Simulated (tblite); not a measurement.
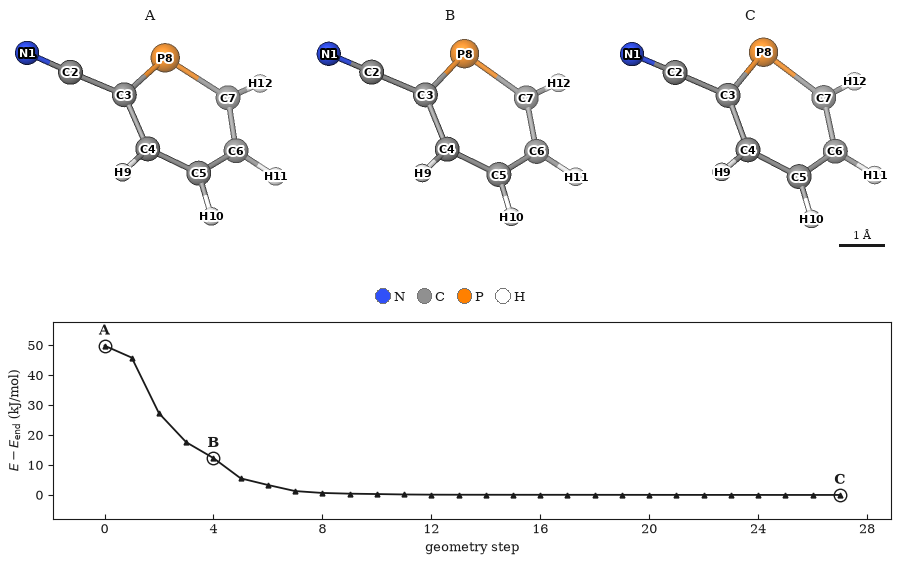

Frames of a relaxation of C₆H₄NP, marked on the history of the run. The picture is a ball-and-stick view, seen at a tilt.

All numbers below come from tblite 0.8.0, GFN2-xTB geometry optimisation, gas phase. 

> What happens along the run?

Over 27 geometry steps the energy falls by 49.9 kJ/mol. H12 moves most after the best rigid fit: 0.15 Å. By element the largest moves are H 0.15 Å, P 0.14 Å, N 0.14 Å, C 0.12 Å. Near-neighbour distances that change, for instance: C4–C5 1.356 → 1.381 Å, N1–C2 1.172 → 1.147 Å, C5–C6 1.372 → 1.389 Å, C4–H9 1.099 → 1.083 Å. Among the angles between lasting bonds that change: C3–P8–C7 111.5° → 99.3°, C4–C3–P8 114.5° → 125.3°, C6–C7–P8 115.8° → 126.0°. Cost: 0.16 s on 1 thread of Arm Neoverse V1, with other jobs on the host. From step 0 to 4: P8 moves most (0.11 Å), energy −37.6 kJ/mol. From step 4 to 27: H12 moves most (0.10 Å), energy −12.3 kJ/mol.

```
step  E − E(0), kJ/mol
   0              0.00
   1             -4.01
   2            -22.59
   3            -32.26
   4            -37.56
   5            -44.34
   6            -46.55
   7            -48.59
   8            -49.22
   9            -49.46
  10            -49.58
  11            -49.72
  12            -49.79
  13            -49.81
  14            -49.82
  15            -49.83
  16            -49.83
  17            -49.84
  18            -49.84
  19            -49.85
  20            -49.86
  21            -49.86
  22            -49.87
  23            -49.87
  24            -49.88
  25            -49.88
  26            -49.88
  27            -49.88
```
